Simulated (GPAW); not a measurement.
# Screening of a field by Cl-SnSn-Cl chair monolayer

How does Cl-SnSn-Cl chair monolayer screen a perpendicular field?

Method: GPAW, PAW setups; layer in a repeated cell with vacuum, relaxation of atoms and in-plane cell, in the first sound run; inputs show where later runs differ, in GPAW 26.7.0.

## 1. Set-up

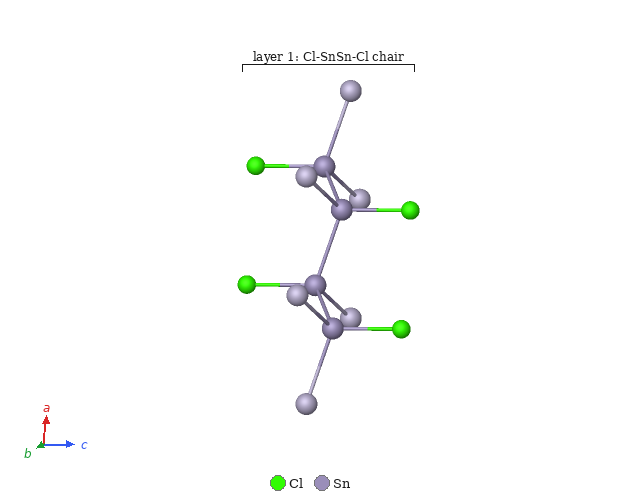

The starting structure, seen from the side, with the c axis across the page (chlorine green, tin purple). 2×1×1 cells are drawn. Some periodic images of atoms are drawn too.

The cell holds 4 atoms: 2 Cl and 2 Sn. Cell: a = 4.587 Å, b = 4.587 Å, c = 19.747 Å, α = 90.0°, β = 90.0°, γ = 120.0°. Vacuum lies along c.

## 2. Relaxing the atoms

Forces are removed first; all later runs use this geometry.

The input, run.py:

```python
import json
import numpy as np
from ase import Atoms
from ase.filters import FrechetCellFilter
from ase.optimize import BFGS
from gpaw import GPAW, PW

slab = Atoms(
    ['Cl', 'Sn', 'Sn', 'Cl'],
    positions=[
        [2.29350, 1.32415, 7.00000],
        [2.29350, 1.32415, 9.41000],
        [-0.00000, 2.64831, 10.33667],
        [-0.00000, 2.64831, 12.74667]],
    cell=[[4.587, 0.0, 0.0], [-2.2935, 3.97246, 0.0], [0.0, 0.0, 19.7467]],
    pbc=[True, True, True])

slab.calc = GPAW(mode=PW(600), xc='PBE', kpts={'size': (9, 9, 1), 'gamma': True},
                 occupations={'name': 'fermi-dirac', 'width': 0.05}, nbands='200%',
                 convergence={'density': 1e-05}, maxiter=200,
                 symmetry={'tolerance': 1e-3}, txt='slab.txt')
result = {}
# The in-plane cell is free; stress needs a cell that repeats along all three vectors
path = []
opt = BFGS(FrechetCellFilter(slab, mask=[1, 1, 0, 0, 0, 1]), maxstep=0.2)
opt.attach(lambda: path.append((slab.get_potential_energy(), slab.positions.tolist(), slab.get_forces().tolist())))
result['relaxed'] = bool(opt.run(fmax=0.02, steps=45))
result['path'] = path
result['cell'] = slab.cell.tolist()
print('in-plane lattice', slab.cell.cellpar().round(4)[[0, 1, 5]])
energy = slab.get_potential_energy()
fermi = slab.calc.get_fermi_level()
v = slab.calc.get_electrostatic_potential().mean((0, 1)) - fermi
n = slab.calc.get_pseudo_density().mean((0, 1))
L = slab.cell[2, 2]
z = np.arange(len(v)) * L / len(v)
low, high = slab.positions[:, 2].min(), slab.positions[:, 2].max()
below, above = np.interp([low - 4.8, high + 4.8], z, v)
slopes = [np.interp(x, z, np.gradient(v, z)) for x in (low - 4.8, high + 4.8)]
eps = np.array([[slab.calc.get_eigenvalues(k, s) for k in range(len(slab.calc.get_ibz_k_points()))]
                for s in range(slab.calc.get_number_of_spins())]) - fermi
top, bottom = eps[eps < 0].max(), eps[eps > 0].min()
dipole = slab.get_dipole_moment()[2]
print(f'energy {energy:.4f} eV, Fermi level {fermi:.4f} eV, dipole {dipole:.5f} e A')
print(f'potential 4.8 A off the faces, from the Fermi level: lower {below:.4f} eV, upper {above:.4f} eV')
print(f'slope of the potential there: lower {slopes[0]:.5f}, upper {slopes[1]:.5f} eV/A')
print(f'nearest levels on the mesh: {top:.4f} and {bottom:.4f} eV')
print('magnetic moment', round(slab.get_magnetic_moment(), 3))
result.update(energy=energy, fermi=fermi, dipole=dipole, below=below, above=above, slopes=slopes, edges=[top, bottom],
              z=z.tolist(), v=v.tolist(), n=n.tolist(), positions=slab.positions.tolist(),
              forces=slab.get_forces(apply_constraint=False).tolist(), moments=slab.get_magnetic_moments().tolist())
json.dump(result, open('result.json', 'w'))
```

On the command line:

```
$ OMP_NUM_THREADS=1 OPENBLAS_NUM_THREADS=1 python run.py
```

Output:

```text
Step          Energy          fmax
BFGS:    0      -13.871574        0.642263
BFGS:    1      -13.895194        0.576053
BFGS:    2      -13.948366        0.628607
BFGS:    3      -13.965103        0.647847
BFGS:    4      -14.102301        0.302172
BFGS:    5      -14.107902        0.125521
BFGS:    6      -14.108839        0.093762
BFGS:    7      -14.109911        0.127758
BFGS:    8      -14.111489        0.137405
BFGS:    9      -14.112921        0.092546
BFGS:   10      -14.113474        0.037160
BFGS:   11      -14.113565        0.005512
in-plane lattice [  4.9197   4.9197 120.    ]
energy -14.1121 eV, Fermi level -3.5755 eV, dipole -0.00040 e A
potential 4.8 A off the faces, from the Fermi level: lower 6.3949 eV, upper 6.3958 eV
slope of the potential there: lower -0.00019, upper -0.00018 eV/A
nearest levels on the mesh: -0.0256 and 0.7287 eV
magnetic moment 0.0
```

The job ended after 22 min (1 thread of Arm Neoverse V1, shared host; peak memory 0.68 GiB).

Numbers from this step:

```yaml
dipole_along_the_normal: -4.01e-4 e·Å
levels_nearest_the_fermi_level_on_the_mesh: -0.02563, 0.7287 eV from the Fermi level
```

Electrostatic potential energy of an electron (without an applied field's), less the Fermi level, planar mean against z:

```tsv
z (Å)	electrostatic potential energy of an electron (without an applied field's), less the Fermi level, planar mean (eV)
0	6.40
1	6.40
2	6.40
3	6.39
4	6.39
5	6.38
6	6.03
7	-2.13
8	3.66
9	-2.94
10	-12.4
11	0.272
12	2.68
13	1.72
14	6.25
15	6.39
16	6.40
17	6.40
18	6.40
19	6.40
```

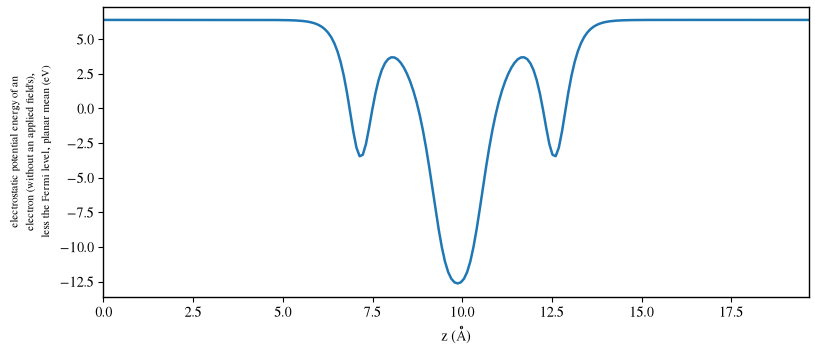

Electrostatic potential energy of an electron (without an applied field's), less the Fermi level, planar mean, plotted against z.

The pseudo valence density, planar mean oscillates, so the rows of the table below give means over windows of 1 Å about each position, cut where the curve ends. Its maxima inside the range that stand out by 2 % of the span (Å: e/Å³): 7.4: 0.227, 9.7: 0.833, 10.0: 0.833, 12.3: 0.227. Its minima: 8.3: 0.0734, 9.9: 0.796, 11.5: 0.0734.

Table of pseudo valence density, planar mean by z; means over each step:

```tsv
z (Å)	pseudo valence density, planar mean (e/Å³)
4	4.0e-5
5	0.00126
6	0.0393
7	0.204
8	0.124
9	0.328
10	0.776
11	0.181
12	0.160
13	0.171
14	0.0176
15	5.2e-4
16	1.6e-5
```

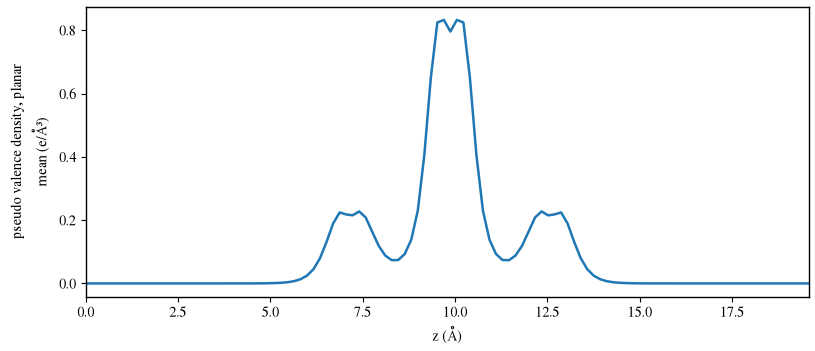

Pseudo valence density, planar mean, plotted against z.

The relaxation lowered the energy of the cell by 0.241 eV (energies extrapolated to zero smearing; the optimiser's log prints free energies). The largest force left on a free atom is 0.0055 eV/Å.

## 3. The slab's potential

The work function is the vacuum plateau of the electrostatic potential less the Fermi level; a dipole layer lets the two faces have plateaus of their own.

This step: GPAW, PAW setups; slab in vacuum (GPAW 26.7.0).

The cell differs from the one that the last finished run ended in (c 19.747 → 19.418 Å).

Changes to run.py since step 2:

```diff
@@ -3,4 +3,2 @@
 from ase import Atoms
-from ase.filters import FrechetCellFilter
-from ase.optimize import BFGS
 from gpaw import GPAW, PW
@@ -10,22 +8,15 @@
     positions=[
-        [2.29350, 1.32415, 7.00000],
-        [2.29350, 1.32415, 9.41000],
-        [-0.00000, 2.64831, 10.33667],
-        [-0.00000, 2.64831, 12.74667]],
-    cell=[[4.587, 0.0, 0.0], [-2.2935, 3.97246, 0.0], [0.0, 0.0, 19.7467]],
-    pbc=[True, True, True])
+        [2.45986, 1.42020, 7.00000],
+        [2.45986, 1.42020, 9.37320],
+        [0.00000, 2.84040, 10.04461],
+        [0.00000, 2.84040, 12.41781]],
+    cell=[[4.91972, -0.0, 0.0], [-2.45986, 4.2606, 0.0], [0.0, 0.0, 19.4178]],
+    pbc=[True, True, False])
 
-slab.calc = GPAW(mode=PW(600), xc='PBE', kpts={'size': (9, 9, 1), 'gamma': True},
+slab.calc = GPAW(mode=PW(400), xc='PBE', kpts={'size': (9, 9, 1), 'gamma': True},
                  occupations={'name': 'fermi-dirac', 'width': 0.05}, nbands='200%',
                  convergence={'density': 1e-05}, maxiter=200,
+                 poissonsolver={'dipolelayer': 'xy'},
                  symmetry={'tolerance': 1e-3}, txt='slab.txt')
 result = {}
-# The in-plane cell is free; stress needs a cell that repeats along all three vectors
-path = []
-opt = BFGS(FrechetCellFilter(slab, mask=[1, 1, 0, 0, 0, 1]), maxstep=0.2)
-opt.attach(lambda: path.append((slab.get_potential_energy(), slab.positions.tolist(), slab.get_forces().tolist())))
-result['relaxed'] = bool(opt.run(fmax=0.02, steps=45))
-result['path'] = path
-result['cell'] = slab.cell.tolist()
-print('in-plane lattice', slab.cell.cellpar().round(4)[[0, 1, 5]])
 energy = slab.get_potential_energy()
```

Output:

```text
energy -13.8036 eV, Fermi level -3.5269 eV, dipole 0.00022 e A
potential 4.8 A off the faces, from the Fermi level: lower 6.3962 eV, upper 6.3949 eV
slope of the potential there: lower -0.00006, upper 0.00006 eV/A
nearest levels on the mesh: -0.0256 and 0.7259 eV
magnetic moment 0.0
```

Wall time 72 s (1 thread); peak memory 0.29 GiB.

This step gave:

```yaml
dipole_along_the_normal: 2.23e-4 e·Å
levels_nearest_the_fermi_level_on_the_mesh: -0.02559, 0.7259 eV from the Fermi level
upper_work_function: 6.395 eV
lower_work_function: 6.396 eV
```

Electrostatic potential energy of an electron (without an applied field's), less the Fermi level, planar mean against z:

```tsv
z (Å)	electrostatic potential energy of an electron (without an applied field's), less the Fermi level, planar mean (eV)
0	6.40
1	6.40
2	6.40
3	6.40
4	6.40
5	6.38
6	5.73
7	-3.44
8	3.60
9	-5.67
10	-11.6
11	1.71
12	1.07
13	3.59
14	6.31
15	6.39
16	6.39
17	6.39
18	6.39
19	6.40
```

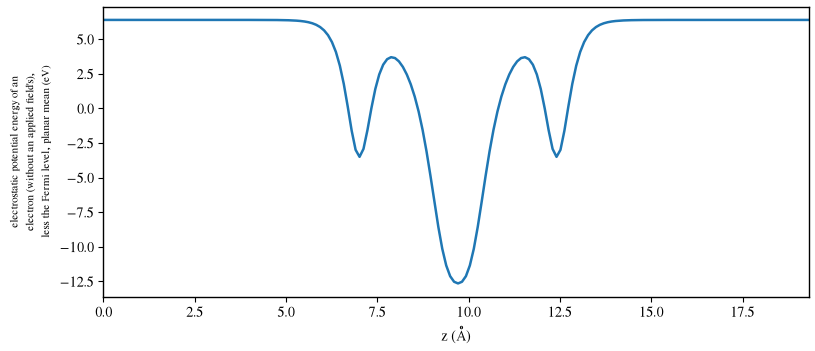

Electrostatic potential energy of an electron (without an applied field's), less the Fermi level, planar mean against z.

The pseudo valence density, planar mean oscillates, so the rows of the table below give means over windows of 1 Å about each position, cut where the curve ends. Its maxima inside the range that stand out by 2 % of the span (Å: e/Å³): 6.7: 0.222, 9.5: 0.842, 9.9: 0.842, 12.7: 0.222. Its minima: 8.2: 0.0717, 9.7: 0.796, 11.2: 0.0717.

Pseudo valence density, planar mean against z; means over each step:

```tsv
z (Å)	pseudo valence density, planar mean (e/Å³)
4	6.9e-5
5	0.00238
6	0.0636
7	0.212
8	0.107
9	0.446
10	0.708
11	0.130
12	0.182
13	0.143
14	0.0104
15	3.0e-4
16	9.6e-6
```

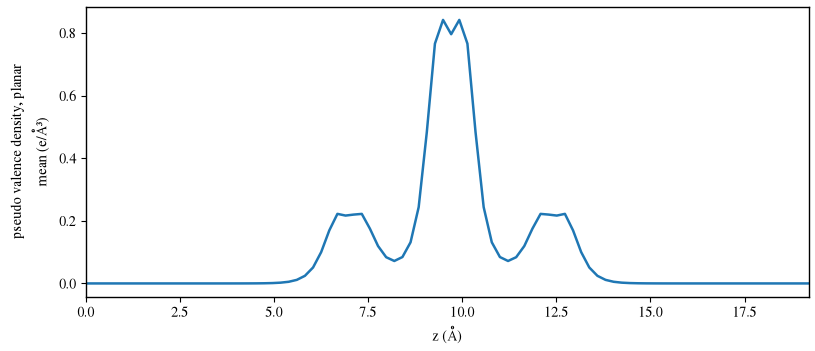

Pseudo valence density, planar mean against z.

The potential is flat to 5.6e-5 eV/Å where it is read, so the vacuum is wide enough.

## 4. In a field

A uniform field along the normal polarises the slab; the atoms stay fixed, so this is the electronic response alone.

Changes to run.py since step 3:

```diff
@@ -4,2 +4,3 @@
 from gpaw import GPAW, PW
+from gpaw.external import ConstantElectricField
 
@@ -19,2 +20,3 @@
                  poissonsolver={'dipolelayer': 'xy'},
+                 external=ConstantElectricField(-0.2, [0, 0, 1]),
                  symmetry={'tolerance': 1e-3}, txt='slab.txt')
```

Output:

```text
energy -13.8165 eV, Fermi level -3.5269 eV, dipole -0.12888 e A
potential 4.8 A off the faces, from the Fermi level: lower 5.8398 eV, upper 6.9523 eV
slope of the potential there: lower -0.00005, upper 0.00005 eV/A
nearest levels on the mesh: -0.0256 and 0.7254 eV
magnetic moment 0.0
```

Elapsed: 4.1 min, on 1 thread; peak memory 0.5 GiB.

Numbers from this step:

| Property | Result |
| --- | --- |
| dipole along the normal | -0.1289 e·Å |
| levels nearest the Fermi level on the mesh | -0.02564, 0.7254 eV from the Fermi level |
| potential below the slab, the applied field's own ramp left out | 5.840 eV from the Fermi level |
| potential above the slab, the applied field's own ramp left out | 6.952 eV from the Fermi level |

The electrostatic potential energy of an electron (without an applied field's), less the Fermi level, planar mean by z:

```tsv
z (Å)	electrostatic potential energy of an electron (without an applied field's), less the Fermi level, planar mean (eV)
0	6.40
1	5.84
2	5.84
3	5.84
4	5.84
5	5.82
6	5.20
7	-3.87
8	3.32
9	-5.80
10	-11.5
11	1.93
12	1.43
13	4.09
14	6.86
15	6.95
16	6.95
17	6.95
18	6.95
19	6.94
```

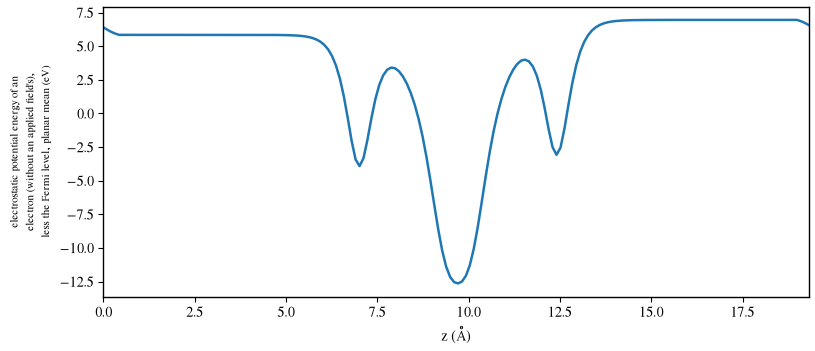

Electrostatic potential energy of an electron (without an applied field's), less the Fermi level, planar mean, plotted against z.

Force by atom:

```tsv
atom	x (eV/Å)	y (eV/Å)	z (eV/Å)	size
Cl1	0.000	0.000	0.095	0.095
Sn2	0.000	0.000	-0.102	0.102
Sn3	0.000	0.000	-0.090	0.090
Cl4	0.000	0.000	0.097	0.097
```

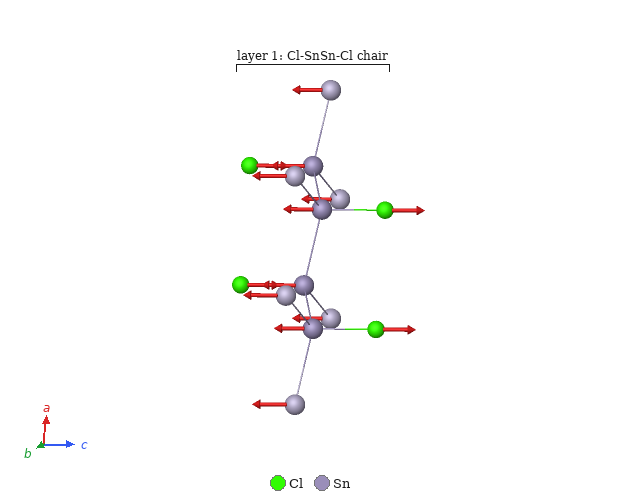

Force as arrows, the longest 0.102 eV/Å. 2×1×1 cells are drawn. Some periodic images of atoms are drawn too.

The dipole is now -0.129 e Å, against 2.2e-4 in the run without a field.

## 5. In a field

Changes to run.py since step 4:

```diff
@@ -20,3 +20,3 @@
                  poissonsolver={'dipolelayer': 'xy'},
-                 external=ConstantElectricField(-0.2, [0, 0, 1]),
+                 external=ConstantElectricField(-0.1, [0, 0, 1]),
                  symmetry={'tolerance': 1e-3}, txt='slab.txt')
```

Output:

```text
energy -13.8069 eV, Fermi level -3.5268 eV, dipole -0.06443 e A
potential 4.8 A off the faces, from the Fermi level: lower 6.1175 eV, upper 6.6737 eV
slope of the potential there: lower -0.00005, upper 0.00005 eV/A
nearest levels on the mesh: -0.0256 and 0.7258 eV
magnetic moment 0.0
```

Elapsed: 3.8 min, on 1 thread; peak memory 0.5 GiB.

Numbers from this step:

```
dipole along the normal                                         : -0.06443 e·Å
levels nearest the Fermi level on the mesh                      : -0.02560, 0.7258 eV from the Fermi level
potential below the slab, the applied field's own ramp left out : 6.117 eV from the Fermi level
potential above the slab, the applied field's own ramp left out : 6.674 eV from the Fermi level
```

Electrostatic potential energy of an electron (without an applied field's), less the Fermi level, planar mean against z:

```tsv
z (Å)	electrostatic potential energy of an electron (without an applied field's), less the Fermi level, planar mean (eV)
0	6.40
2	6.12
4	6.12
6	5.46
8	3.46
10	-11.5
12	1.25
14	6.58
16	6.67
18	6.67
```

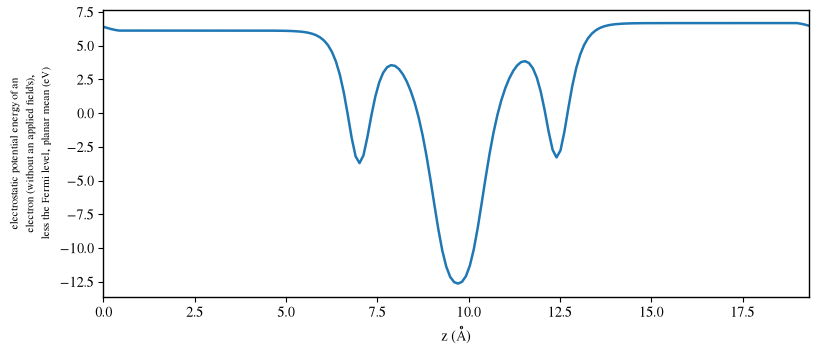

Electrostatic potential energy of an electron (without an applied field's), less the Fermi level, planar mean against z.

Force by atom:

```tsv
atom	x (eV/Å)	y (eV/Å)	z (eV/Å)	size
Cl1	0.0000	0.0000	0.0497	0.0497
Sn2	0.0000	0.0000	-0.0539	0.0539
Sn3	0.0000	0.0000	-0.0421	0.0421
Cl4	0.0000	0.0000	0.0464	0.0464
```

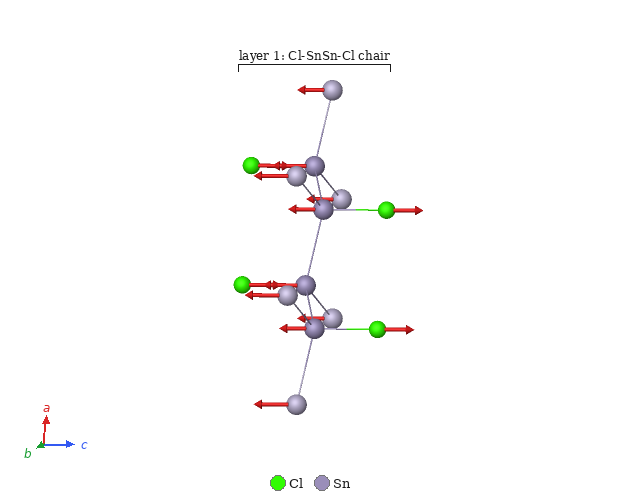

Force as arrows, the longest 0.0539 eV/Å. 2×1×1 cells are drawn. Some periodic images of atoms are drawn too.

The dipole is now -0.0644 e Å, against 2.2e-4 in the run without a field.

## 6. In a field

Changes to run.py since step 5:

```diff
@@ -20,3 +20,3 @@
                  poissonsolver={'dipolelayer': 'xy'},
-                 external=ConstantElectricField(-0.1, [0, 0, 1]),
+                 external=ConstantElectricField(-0.05, [0, 0, 1]),
                  symmetry={'tolerance': 1e-3}, txt='slab.txt')
```

Output:

```text
energy -13.8045 eV, Fermi level -3.5268 eV, dipole -0.03221 e A
potential 4.8 A off the faces, from the Fermi level: lower 6.2564 eV, upper 6.5345 eV
slope of the potential there: lower -0.00005, upper 0.00005 eV/A
nearest levels on the mesh: -0.0256 and 0.7259 eV
magnetic moment 0.0
```

It took 3.8 min on 1 thread; peak memory 0.5 GiB.

## 7. In a field

Changes to run.py since step 6:

```diff
@@ -20,3 +20,3 @@
                  poissonsolver={'dipolelayer': 'xy'},
-                 external=ConstantElectricField(-0.05, [0, 0, 1]),
+                 external=ConstantElectricField(0.05, [0, 0, 1]),
                  symmetry={'tolerance': 1e-3}, txt='slab.txt')
```

Output:

```text
energy -13.8045 eV, Fermi level -3.5268 eV, dipole 0.03221 e A
potential 4.8 A off the faces, from the Fermi level: lower 6.5345 eV, upper 6.2565 eV
slope of the potential there: lower -0.00005, upper 0.00005 eV/A
nearest levels on the mesh: -0.0256 and 0.7259 eV
magnetic moment 0.0
```

Run time: 3.8 min. Hardware: 1 thread; peak memory 0.5 GiB.

## 8. In a field

Changes to run.py since step 7:

```diff
@@ -20,3 +20,3 @@
                  poissonsolver={'dipolelayer': 'xy'},
-                 external=ConstantElectricField(0.05, [0, 0, 1]),
+                 external=ConstantElectricField(0.1, [0, 0, 1]),
                  symmetry={'tolerance': 1e-3}, txt='slab.txt')
```

Output:

```text
energy -13.8069 eV, Fermi level -3.5268 eV, dipole 0.06443 e A
potential 4.8 A off the faces, from the Fermi level: lower 6.6737 eV, upper 6.1175 eV
slope of the potential there: lower -0.00005, upper 0.00005 eV/A
nearest levels on the mesh: -0.0256 and 0.7258 eV
magnetic moment 0.0
```

Wall time 3.8 min (1 thread); peak memory 0.5 GiB.

Table of electrostatic potential energy of an electron (without an applied field's), less the Fermi level, planar mean by z:

```tsv
z (Å)	electrostatic potential energy of an electron (without an applied field's), less the Fermi level, planar mean (eV)
0	6.40
2	6.67
4	6.67
6	6.00
8	3.74
10	-11.6
12	0.887
14	6.03
16	6.12
18	6.12
```

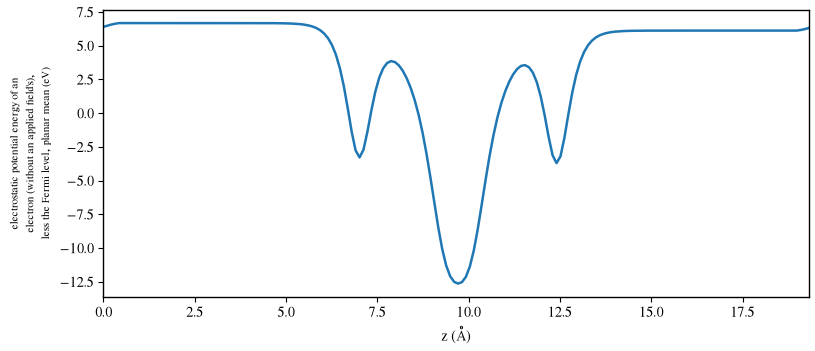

Electrostatic potential energy of an electron (without an applied field's), less the Fermi level, planar mean against z.

The dipole is now 0.0644 e Å, against 2.2e-4 in the run without a field.

(Continued in part 2 of 2.)

[Logs are printed without paths, hosts, clocks, repeated set-up lines and the standing remarks that a program may print on its own settings, such as how far it seeks lower states.]

[Hosts, paths, dates, database ids (printed as entryN), source tags and the programs' standing remarks are cut or masked in the printed files.]
